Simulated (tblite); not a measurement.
**Geometry relaxation, with input and output: CoH$_{10}$ClO$_{5}$ (charge +2)**

CoH$_{10}$ClO$_{5}$, charge +2, computed with GFN1-xTB, R-SCC, ALPB solvent methanol (tblite 0.8.0).

The geometry comes from this level: GFN2-xTB.

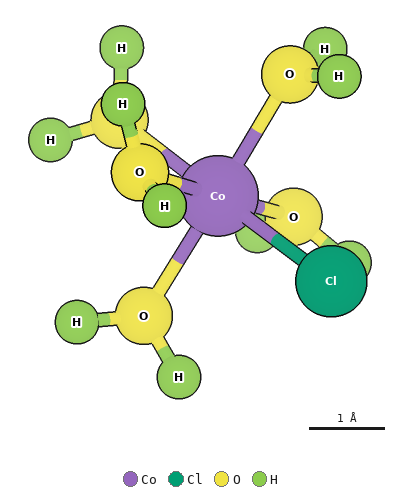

Fig. 1: The starting structure (ball-and-stick view, seen at a tilt). Sticks mark near contacts. Bond lengths as drawn: Cl–Co 2.25 Å, Co–O 1.90 to 1.99 Å and H–O 0.97 Å.

Input file (calc.py):
```python
"""GFN1-xTB geometry optimisation with ASE"""
import json
import numpy as np
from ase import Atoms
from ase.units import Bohr
from tblite.ase import TBLite
from ase.units import kJ, mol as mol_
from ase.units import Debye
from ase.optimize import LBFGS

molecule = Atoms(["Co", "Cl", "O", "H", "H", "O", "H", "H", "O", "H", "H", "O", "H", "H", "O", "H", "H"], positions=Bohr * np.array([
    [0.033939, -0.013304, 0.386279],
    [0.159587, -0.107866, 4.629546],
    [0.001209, 0.092748, -3.381211],
    [-0.215221, 1.669063, -4.278132],
    [-0.714713, -1.229607, -4.416895],
    [3.634548, 0.017253, 0.208437],
    [4.444107, -0.976025, -1.109061],
    [4.550649, -0.271119, 1.765685],
    [-3.571167, -0.024831, 0.461773],
    [-4.508660, 1.312415, -0.377529],
    [-4.295725, -0.210723, 2.132726],
    [0.097548, 3.585585, 0.408767],
    [1.678795, 4.340984, -0.145925],
    [-0.295137, 4.357652, 2.023594],
    [0.021127, -3.620243, 0.253998],
    [-1.466749, -4.477441, -0.393309],
    [0.445862, -4.444522, 1.831258],
]))
start = molecule.get_positions()

molecule.calc = TBLite(
    method="GFN1-xTB",
    charge=2,
    solvation=("alpb", "methanol"),
    verbosity=0,
)
opt = LBFGS(molecule, trajectory="opt.traj", logfile="-")
done = opt.run(fmax=0.005, steps=400)
print("converged:", done, "after", opt.nsteps, "steps")
print(f"E: {molecule.get_potential_energy() / (kJ / mol_):.6f} kJ/mol")
print(f"Dipole: {np.linalg.norm(molecule.get_dipole_moment()) / Debye:.4f} D")
for a, q in zip(molecule, molecule.get_charges()):
    print(f"{a.symbol}{a.index + 1} {q:+.4f}")
print("Final positions (angstrom):")
for a in molecule:
    print(f"{a.symbol:<2} {a.x:12.6f} {a.y:12.6f} {a.z:12.6f}")
print(f"largest displacement {np.linalg.norm(molecule.positions - start, axis=1).max():.4f} angstrom")
json.dump(dict(energy=molecule.get_potential_energy(), forces=molecule.get_forces().tolist(), dipole=molecule.get_dipole_moment().tolist(), charges=molecule.get_charges().tolist(),
               symbols=molecule.get_chemical_symbols(), start=start.tolist(), final=molecule.positions.tolist(), success=bool(done)), open("results.json", "w"))
```

Hardware: 1 thread of AMD EPYC (Zen 5), 16 GiB of memory available, shared host.

Launch command:
```bash
python calc.py
```

The program's output:
```
Step     Time          Energy          fmax
LBFGS:    0 19:50:57     -978.505086        1.105362
LBFGS:    1 19:50:57     -978.536074        0.880938
LBFGS:    2 19:50:57     -978.566345        0.361232
LBFGS:    3 19:50:57     -978.575870        0.527471
LBFGS:    4 19:50:57     -978.591566        0.457766
LBFGS:    5 19:50:57     -978.599182        0.214840
LBFGS:    6 19:50:57     -978.602077        0.153939
LBFGS:    7 19:50:57     -978.603893        0.195339
LBFGS:    8 19:50:57     -978.607455        0.288447
LBFGS:    9 19:50:57     -978.610974        0.241302
LBFGS:   10 19:50:57     -978.612935        0.161494
LBFGS:   11 19:50:57     -978.614785        0.061124
LBFGS:   12 19:50:57     -978.615307        0.069112
LBFGS:   13 19:50:57     -978.617289        0.101715
LBFGS:   14 19:50:57     -978.618322        0.078116
LBFGS:   15 19:50:57     -978.619294        0.084080
LBFGS:   16 19:50:57     -978.620130        0.090847
LBFGS:   17 19:50:57     -978.621303        0.091026
LBFGS:   18 19:50:57     -978.622213        0.079640
LBFGS:   19 19:50:57     -978.622681        0.049932
LBFGS:   20 19:50:57     -978.622970        0.037345
LBFGS:   21 19:50:57     -978.623270        0.051773
LBFGS:   22 19:50:57     -978.623720        0.077861
LBFGS:   23 19:50:57     -978.624301        0.086833
LBFGS:   24 19:50:57     -978.624780        0.066239
LBFGS:   25 19:50:57     -978.625040        0.040647
LBFGS:   26 19:50:57     -978.625206        0.042787
LBFGS:   27 19:50:57     -978.625402        0.043650
LBFGS:   28 19:50:57     -978.625700        0.077117
LBFGS:   29 19:50:57     -978.626072        0.093583
LBFGS:   30 19:50:57     -978.626428        0.075024
LBFGS:   31 19:50:57     -978.626699        0.044918
LBFGS:   32 19:50:57     -978.626885        0.030975
LBFGS:   33 19:50:57     -978.627038        0.049653
LBFGS:   34 19:50:57     -978.627221        0.054464
LBFGS:   35 19:50:57     -978.627436        0.038170
LBFGS:   36 19:50:57     -978.627664        0.032436
LBFGS:   37 19:50:57     -978.627970        0.045129
LBFGS:   38 19:50:57     -978.628386        0.083564
LBFGS:   39 19:50:57     -978.628999        0.111459
LBFGS:   40 19:50:57     -978.629826        0.104090
LBFGS:   41 19:50:57     -978.630837        0.095044
LBFGS:   42 19:50:57     -978.631553        0.076327
LBFGS:   43 19:50:57     -978.632038        0.143578
LBFGS:   44 19:50:57     -978.632558        0.114299
LBFGS:   45 19:50:57     -978.633214        0.056011
LBFGS:   46 19:50:57     -978.634018        0.044335
LBFGS:   47 19:50:57     -978.634764        0.072840
LBFGS:   48 19:50:57     -978.635592        0.056979
LBFGS:   49 19:50:57     -978.636065        0.040871
LBFGS:   50 19:50:57     -978.636373        0.061482
LBFGS:   51 19:50:57     -978.636798        0.062426
LBFGS:   52 19:50:57     -978.637397        0.076781
LBFGS:   53 19:50:57     -978.638898        0.210627
LBFGS:   54 19:50:57     -978.639900        0.118200
LBFGS:   55 19:50:57     -978.640786        0.090661
LBFGS:   56 19:50:57     -978.641293        0.139831
LBFGS:   57 19:50:57     -978.641702        0.118503
LBFGS:   58 19:50:57     -978.642066        0.037739
LBFGS:   59 19:50:57     -978.642442        0.052547
LBFGS:   60 19:50:57     -978.642867        0.051528
LBFGS:   61 19:50:57     -978.643552        0.046076
LBFGS:   62 19:50:57     -978.644358        0.071155
LBFGS:   63 19:50:57     -978.644549        0.124796
LBFGS:   64 19:50:57     -978.645338        0.092482
LBFGS:   65 19:50:57     -978.645757        0.064261
LBFGS:   66 19:50:57     -978.646620        0.044132
LBFGS:   67 19:50:57     -978.646806        0.047619
LBFGS:   68 19:50:58     -978.647294        0.042908
LBFGS:   69 19:50:58     -978.647540        0.044307
LBFGS:   70 19:50:58     -978.647873        0.037151
LBFGS:   71 19:50:58     -978.648178        0.041607
LBFGS:   72 19:50:58     -978.648580        0.055271
LBFGS:   73 19:50:58     -978.648897        0.047661
LBFGS:   74 19:50:58     -978.649142        0.025656
LBFGS:   75 19:50:58     -978.649272        0.025908
LBFGS:   76 19:50:58     -978.649334        0.022295
LBFGS:   77 19:50:58     -978.649391        0.024274
LBFGS:   78 19:50:58     -978.649465        0.016307
LBFGS:   79 19:50:58     -978.649523        0.022862
LBFGS:   80 19:50:58     -978.649573        0.016668
LBFGS:   81 19:50:58     -978.649625        0.021659
LBFGS:   82 19:50:58     -978.649685        0.022985
LBFGS:   83 19:50:58     -978.649742        0.014992
LBFGS:   84 19:50:58     -978.649797        0.014224
LBFGS:   85 19:50:58     -978.649842        0.015320
LBFGS:   86 19:50:58     -978.649882        0.021860
LBFGS:   87 19:50:58     -978.649923        0.024036
LBFGS:   88 19:50:58     -978.649981        0.022670
LBFGS:   89 19:50:58     -978.650067        0.027414
LBFGS:   90 19:50:58     -978.650169        0.022545
LBFGS:   91 19:50:58     -978.650240        0.016484
LBFGS:   92 19:50:58     -978.650269        0.013401
LBFGS:   93 19:50:58     -978.650281        0.013670
LBFGS:   94 19:50:58     -978.650297        0.010139
LBFGS:   95 19:50:58     -978.650322        0.011573
LBFGS:   96 19:50:58     -978.650355        0.016652
LBFGS:   97 19:50:58     -978.650387        0.014601
LBFGS:   98 19:50:58     -978.650406        0.007686
LBFGS:   99 19:50:58     -978.650415        0.006321
LBFGS:  100 19:50:58     -978.650421        0.006907
LBFGS:  101 19:50:58     -978.650429        0.008824
LBFGS:  102 19:50:58     -978.650442        0.012151
LBFGS:  103 19:50:58     -978.650460        0.012591
LBFGS:  104 19:50:58     -978.650474        0.007900
LBFGS:  105 19:50:58     -978.650481        0.005308
LBFGS:  106 19:50:58     -978.650484        0.006987
LBFGS:  107 19:50:58     -978.650487        0.007977
LBFGS:  108 19:50:58     -978.650494        0.008848
LBFGS:  109 19:50:58     -978.650506        0.007881
LBFGS:  110 19:50:58     -978.650519        0.007362
LBFGS:  111 19:50:58     -978.650526        0.004384
converged: True after 111 steps
E: -94425.421754 kJ/mol
Dipole: 3.2590 D
Co1 +0.5514
Cl2 -0.1016
O3 -0.6109
H4 +0.4417
H5 +0.4429
O6 -0.5814
H7 +0.4531
H8 +0.4487
O9 -0.5924
H10 +0.4558
H11 +0.4511
O12 -0.5842
H13 +0.4530
H14 +0.4520
O15 -0.5803
H16 +0.4513
H17 +0.4498
Final positions (angstrom):
Co     0.043265    -0.009884     0.271149
Cl     0.094163    -0.071362     2.410339
O      0.063369     0.055148    -1.780438
H     -0.107161     0.873996    -2.255636
H     -0.239063    -0.667868    -2.337606
O      1.966568    -0.015921     0.211610
H      2.347889    -0.222337    -0.651620
H      2.522750    -0.442349     0.875136
O     -1.890395    -0.006376     0.302772
H     -2.387462     0.317326    -0.456751
H     -2.416520     0.191171     1.087499
O      0.108836     1.916990     0.252376
H      0.952041     2.358874     0.414038
H     -0.584325     2.474070     0.623118
O     -0.038747    -1.931294     0.164889
H     -0.929507    -2.304587     0.151355
H      0.494299    -2.515586     0.717770
largest displacement 0.6419 angstrom
```

Trajectory as extended XYZ (Å, eV, eV/Å), 6 of the 112 frames kept, from step=0 to step=111:
```
17
Properties=species:S:1:pos:R:3:forces:R:3 step=0 energy=-978.50509
Co    0.0180   -0.0070    0.2044    0.0350  -0.0031   0.8768
Cl    0.0844   -0.0571    2.4499   -0.0142   0.0094  -1.1052
O     0.0006    0.0491   -1.7893   -0.0406   0.0236  -0.4348
H    -0.1139    0.8832   -2.2639   -0.0078  -0.1777   0.0561
H    -0.3782   -0.6507   -2.3373    0.0579   0.1581   0.0838
O     1.9233    0.0091    0.1103    0.2342  -0.1285   0.0489
H     2.3517   -0.5165   -0.5869   -0.1473   0.1335   0.2190
H     2.4081   -0.1435    0.9344    0.0889  -0.0117  -0.1141
O    -1.8898   -0.0131    0.2444   -0.2008   0.1278   0.1049
H    -2.3859    0.6945   -0.1998    0.1441  -0.1845   0.1183
H    -2.2732   -0.1115    1.1286   -0.1350   0.0166  -0.0792
O     0.0516    1.8974    0.2163    0.1445   0.1817   0.1255
H     0.8884    2.2971   -0.0772   -0.1844  -0.0665   0.0889
H    -0.1562    2.3060    1.0708    0.0106   0.0937  -0.1061
O     0.0112   -1.9158    0.1344   -0.1237  -0.1891   0.0771
H    -0.7762   -2.3694   -0.2081    0.1581   0.1292   0.1078
H     0.2359   -2.3519    0.9691   -0.0198  -0.1125  -0.0678
17
Properties=species:S:1:pos:R:3:forces:R:3 step=22 energy=-978.62372
Co    0.0335   -0.0071    0.2526   -0.0068  -0.0429  -0.0646
Cl    0.1114   -0.0642    2.3879    0.0034   0.0041   0.0183
O     0.0072    0.0505   -1.8026    0.0123  -0.0083  -0.0022
H    -0.1315    0.8755   -2.2792   -0.0062  -0.0454   0.0212
H    -0.3685   -0.6513   -2.3438    0.0220   0.0478   0.0314
O     1.9556   -0.0057    0.1507    0.0243   0.0013   0.0009
H     2.3395   -0.5031   -0.5834   -0.0179   0.0177   0.0230
H     2.5209   -0.1508    0.9208   -0.0084   0.0013  -0.0270
O    -1.8961   -0.0057    0.2882   -0.0185   0.0037   0.0084
H    -2.3651    0.6617   -0.2284    0.0149  -0.0286   0.0161
H    -2.3944   -0.1242    1.1080    0.0073   0.0173  -0.0254
O     0.0694    1.9170    0.2510   -0.0004   0.0311   0.0097
H     0.8866    2.3310   -0.0584   -0.0109  -0.0135   0.0275
H    -0.2146    2.4216    1.0252   -0.0044  -0.0078  -0.0340
O    -0.0001   -1.9364    0.1678   -0.0083  -0.0047   0.0103
H    -0.8045   -2.3353   -0.1885    0.0128   0.0139   0.0256
H     0.2509   -2.4735    0.9321   -0.0152   0.0129  -0.0392
17
Properties=species:S:1:pos:R:3:forces:R:3 step=44 energy=-978.63256
Co    0.0478   -0.0100    0.2538   -0.0206  -0.0906   0.0508
Cl    0.1000   -0.0758    2.3929    0.0172   0.0160  -0.0223
O     0.0481    0.0491   -1.7925    0.0114   0.0155  -0.0101
H    -0.1659    0.8666   -2.2510    0.0095   0.0643  -0.0036
H    -0.3138   -0.6597   -2.3301   -0.0063  -0.0763  -0.0220
O     1.9716   -0.0016    0.1698   -0.0420   0.0484  -0.0054
H     2.3512   -0.4221   -0.6109    0.0343  -0.0131  -0.0283
H     2.5593   -0.1848    0.9125   -0.0061  -0.0218   0.0193
O    -1.8825   -0.0176    0.2819    0.0336  -0.0441   0.0250
H    -2.3702    0.5684   -0.3070   -0.0306   0.0211  -0.0269
H    -2.3811   -0.0644    1.1077   -0.0278   0.0173   0.0045
O     0.0780    1.9143    0.2350    0.0638  -0.0715  -0.0623
H     0.9409    2.3261    0.0968    0.0097   0.0223   0.0175
H    -0.3786    2.4383    0.9015   -0.0405   0.0652   0.0669
O    -0.0150   -1.9418    0.1546   -0.0143   0.0775  -0.0146
H    -0.8868   -2.2788   -0.0887   -0.0055  -0.0368   0.0054
H     0.2971   -2.5063    0.8738    0.0141   0.0067   0.0060
17
Properties=species:S:1:pos:R:3:forces:R:3 step=67 energy=-978.64681
Co    0.0464   -0.0069    0.2584    0.0256  -0.0086   0.0010
Cl    0.1273   -0.0872    2.3963   -0.0346   0.0223   0.0003
O     0.0565    0.0623   -1.7936   -0.0135  -0.0326  -0.0071
H    -0.1771    0.8684   -2.2637    0.0090   0.0123  -0.0007
H    -0.2236   -0.6770   -2.3422   -0.0020   0.0184   0.0190
O     1.9716    0.0028    0.1974   -0.0077  -0.0246  -0.0042
H     2.3675   -0.2763   -0.6385   -0.0032   0.0015   0.0039
H     2.5232   -0.3528    0.9057   -0.0039  -0.0089  -0.0151
O    -1.8883   -0.0024    0.2986   -0.0057  -0.0020  -0.0243
H    -2.3983    0.3624   -0.4341    0.0200  -0.0176   0.0279
H    -2.4154    0.1142    1.0984   -0.0045   0.0156  -0.0007
O     0.1131    1.9147    0.2430   -0.0223   0.0279   0.0315
H     0.9694    2.3291    0.4101    0.0101   0.0259  -0.0095
H    -0.5582    2.4656    0.6626    0.0145  -0.0176  -0.0098
O    -0.0342   -1.9272    0.1503    0.0204  -0.0250   0.0112
H    -0.9286   -2.2877    0.0933   -0.0046  -0.0053  -0.0059
H     0.4489   -2.5020    0.7581    0.0023   0.0183  -0.0172
17
Properties=species:S:1:pos:R:3:forces:R:3 step=89 energy=-978.65007
Co    0.0452   -0.0056    0.2667   -0.0010  -0.0054   0.0049
Cl    0.0956   -0.0685    2.4060    0.0020  -0.0010  -0.0006
O     0.0608    0.0577   -1.7846    0.0002   0.0029   0.0035
H    -0.1292    0.8726   -2.2594    0.0052  -0.0033   0.0000
H    -0.2421   -0.6712   -2.3339    0.0008   0.0036  -0.0001
O     1.9677   -0.0163    0.2079    0.0079   0.0096   0.0154
H     2.3508   -0.2519   -0.6467    0.0057   0.0005  -0.0150
H     2.5215   -0.4233    0.8859   -0.0081   0.0015  -0.0057
O    -1.8873   -0.0004    0.3010   -0.0093  -0.0098   0.0170
H    -2.3944    0.3170   -0.4541   -0.0019   0.0080  -0.0092
H    -2.4121    0.1814    1.0905   -0.0023  -0.0003  -0.0050
O     0.1089    1.9220    0.2537   -0.0096  -0.0029   0.0057
H     0.9538    2.3597    0.4193   -0.0038   0.0027  -0.0030
H    -0.5816    2.4714    0.6422    0.0206  -0.0137  -0.0117
O    -0.0297   -1.9287    0.1568    0.0005  -0.0076   0.0114
H    -0.9173   -2.3078    0.1197   -0.0042   0.0064   0.0008
H     0.4892   -2.5082    0.7287   -0.0027   0.0088  -0.0084
17
Properties=species:S:1:pos:R:3:forces:R:3 step=111 energy=-978.65053
Co    0.0433   -0.0099    0.2712   -0.0013  -0.0005   0.0012
Cl    0.0942   -0.0714    2.4103   -0.0013   0.0013   0.0003
O     0.0634    0.0551   -1.7804    0.0000  -0.0010  -0.0005
H    -0.1072    0.8740   -2.2556   -0.0007  -0.0004   0.0002
H    -0.2391   -0.6679   -2.3376    0.0004  -0.0002   0.0002
O     1.9666   -0.0159    0.2116   -0.0014   0.0036   0.0008
H     2.3479   -0.2223   -0.6516    0.0027  -0.0022   0.0004
H     2.5227   -0.4424    0.8751    0.0008  -0.0015  -0.0031
O    -1.8904   -0.0064    0.3028    0.0010   0.0037   0.0022
H    -2.3875    0.3173   -0.4567    0.0007   0.0011  -0.0022
H    -2.4165    0.1912    1.0875   -0.0026  -0.0006   0.0029
O     0.1088    1.9170    0.2524    0.0012  -0.0012  -0.0036
H     0.9520    2.3589    0.4140    0.0010   0.0002  -0.0010
H    -0.5843    2.4741    0.6231   -0.0004  -0.0011   0.0016
O    -0.0387   -1.9313    0.1649   -0.0005  -0.0015  -0.0002
H    -0.9295   -2.3046    0.1514   -0.0024  -0.0007   0.0003
H     0.4943   -2.5156    0.7178    0.0028   0.0013   0.0005
```

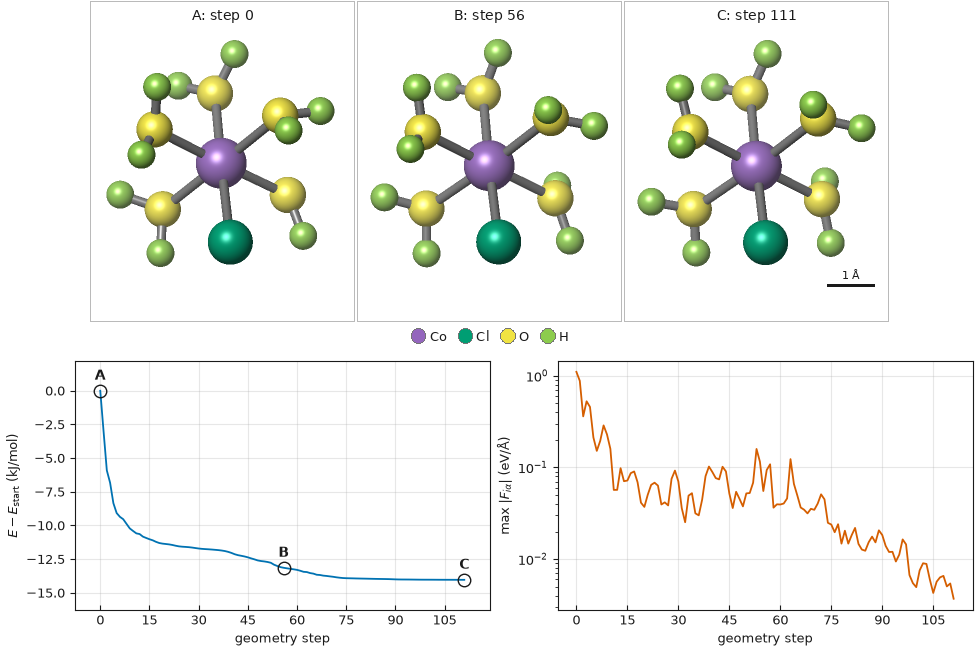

Fig. 2: Frames of the relaxation (ball-and-stick view, seen at a tilt) above the curves, on which the letters mark them (steps are counted from 0).

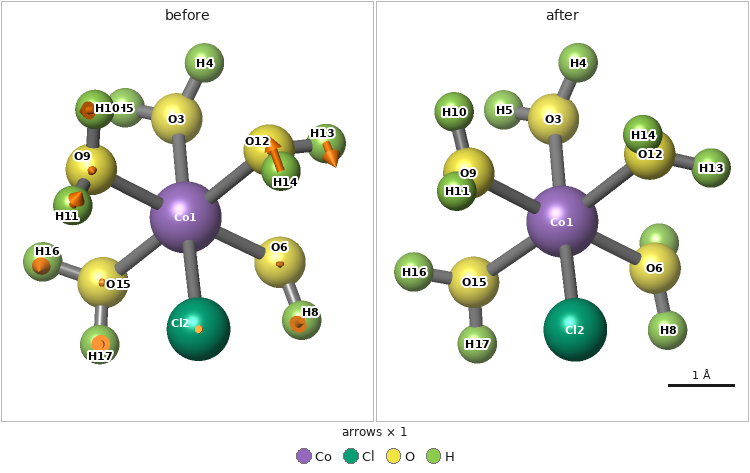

Fig. 3: Before (left) and after (right) the relaxation, at one scale (ball-and-stick view, seen at a tilt). The orange arrows give the displacements, at true length. The energy falls by 14.0 kJ/mol in 111 geometry steps. Largest force component: 1.1 eV/Å at the start, 0.0037 eV/Å at the end. The atom that moves furthest after the best rigid fit is H14 (0.59 Å). By element the largest moves are H 0.59 Å, O 0.11 Å, Cl 0.08 Å, Co 0.07 Å. Among the contacts that change: Co1–Cl2 2.247 → 2.141 Å, Co1–O3 1.995 → 2.053 Å, Co1–O12 1.905 → 1.928 Å, Co1–O6 1.908 → 1.924 Å. Among the angles that change: Co1–O9–H11 114.5° → 124.0°, Co1–O12–H14 115.0° → 123.3°, Co1–O6–H8 117.2° → 123.8°. (Atoms are counted from 1 in the order of the input.)

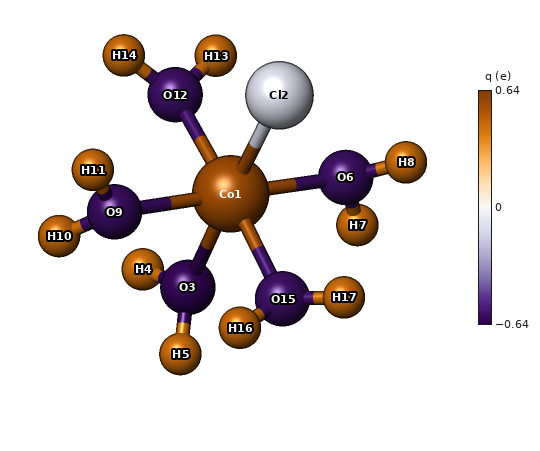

Fig. 4: Mulliken charges, as the colour of each atom (ball-and-stick view, seen at a tilt; atoms are numbered from 1 in the order of the input). By element: Co +0.55, Cl −0.10, O −0.61 to −0.58 and H +0.44 to +0.46 e.

Results in brief:

| quantity | value |
| --- | --- |
| outcome | converged |
| total energy | −35.964743 hartree |
| largest force | 0.004 eV/Å |
| wall time | 1.1 s |
| peak memory | 0.11 GiB |

Notes:

Settings noted for this run: fmax.
